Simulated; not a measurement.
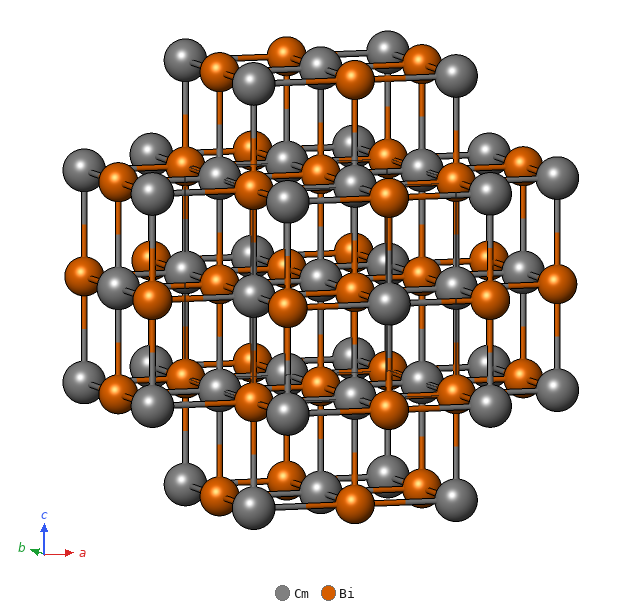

The figure gives a ball-and-stick picture of the atoms, viewed slightly off an axis. The conventional unit cell is drawn as a box. Atoms outside the box are added where they are bonded to one inside.

The composition is CmBi.

> What is the name of this structure type?

Rock salt (NaCl type).

> Describe the environment of the Bi atoms.

Six Cm in an octahedral arrangement.

> How many neighbours does Cm have, and of what kind?

Six Bi in an octahedral arrangement.

> How far does the bonding extend?

The bonds build a three-dimensional framework.

Provenance: a structure type known for this compound. Earlier steps of the study may have refined or changed the cell and positions. It was the input of a calculation with the program.

Cost: a run of the PBE single point behind this (4 atoms in its input) needed 38 s of wall time on 2 threads (processor not recorded). The program was a development build.
